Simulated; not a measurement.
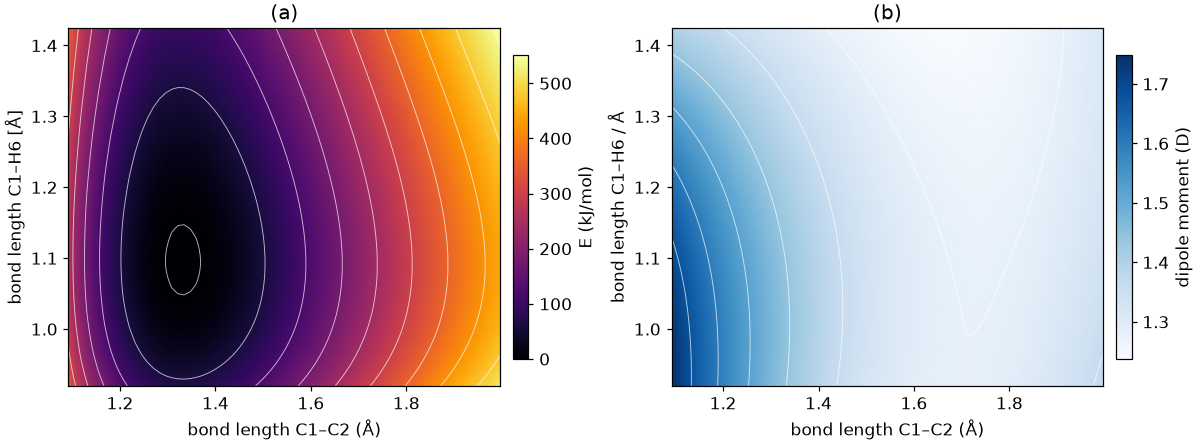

C2H4SeSi, SMILES C=C1[SiH2][Se]1. First axis: bond length C1–C2. Second axis: bond length C1–H6. Nothing is relaxed (all other coordinates rigid). The scan uses an 11 × 11 grid. Points are written as (first, second). All energies are given in kJ/mol relative to the lowest grid point. The reference is spin-restricted, which grows unreliable where a bond is stretched far. The calculation used RKS B3LYP-D4/def2-SVP.

Panel (a) is the energy and panel (b) the computed dipole moment on the same grid.

Drawn: a smooth colour map with a few white contour lines. Between grid points the surface is interpolated.

> How does the dipole moment vary over the map, and what is it at the lowest grid point?

Leaving out the highest fifth of the energies, it runs from 1.24 D at (1.635 Å, 1.424 Å) to 1.75 D at (1.092 Å, 0.920 Å). At the lowest grid point, (1.364 Å, 1.071 Å), it is 1.42 D.

Run time: the run behind this (8 atoms in its input) needed 19 min on one thread of Arm Neoverse N1. Command: `dft run input.yaml --threads 1 --pin off --max-ram 2560MiB --backend cpu --events-out ev --progress --plain --runs-dir out`. The host was shared, and the program was a development build.
